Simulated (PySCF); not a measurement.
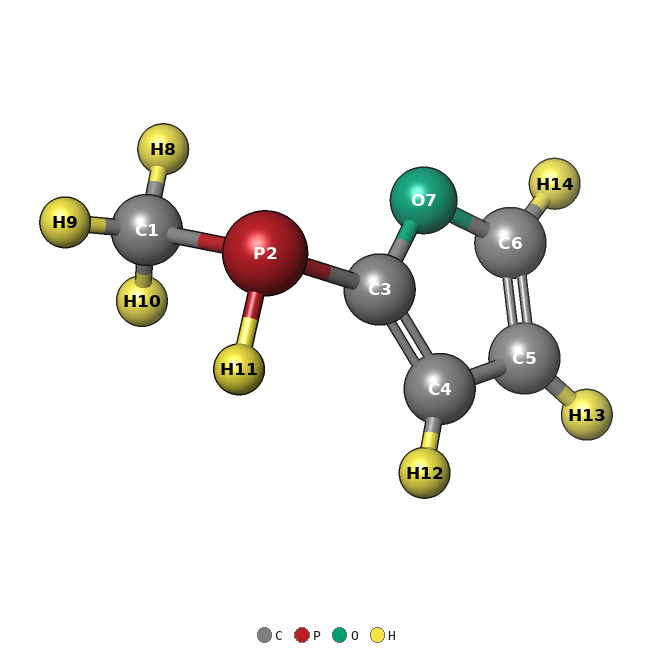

Computed geometry: GFN2-xTB optimisation. No frequency run is at hand to confirm it as a minimum. Method: B3LYP/pcJ-1 indirect spin-spin coupling, non-relativistic, gas phase (PySCF 2.14.0). Isotopes: 13C, 1H, 17O, 31P.

Give the spin–spin coupling constants of these pairs, with the number of bonds between them: C1/P2, P2/C3, P2/H11, P2/O7, P2/C4, P2/H8, P2/H9, P2/C5, P2/H12, P2/C6.

```json
{"pair": "C1, P2", "bonds apart": "1", "J (Hz)": "−20.3"}
{"pair": "P2, C3", "bonds apart": "1", "J (Hz)": "−7.5"}
{"pair": "P2, H11", "bonds apart": "1", "J (Hz)": "201.5"}
{"pair": "P2, O7", "bonds apart": "2", "J (Hz)": "−39.8"}
{"pair": "P2, C4", "bonds apart": "2", "J (Hz)": "−2.1"}
{"pair": "P2, H8", "bonds apart": "2", "J (Hz)": "11.9"}
{"pair": "P2, H9", "bonds apart": "2", "J (Hz)": "17.6"}
{"pair": "P2, C5", "bonds apart": "3", "J (Hz)": "−2.5"}
{"pair": "P2, H12", "bonds apart": "3", "J (Hz)": "−3.1"}
{"pair": "P2, C6", "bonds apart": "3", "J (Hz)": "5.8"}
```

The geometry is semi-empirical. Around P such bond lengths and angles can be off by a tenth of an ångström or more and by several degrees, and values that hang on the shape move with them.

Timing: the B3LYP/pcJ-1 indirect spin-spin coupling run behind this (14 atoms in its input) needed 2.3 min (wall time) on one thread (processor not recorded).
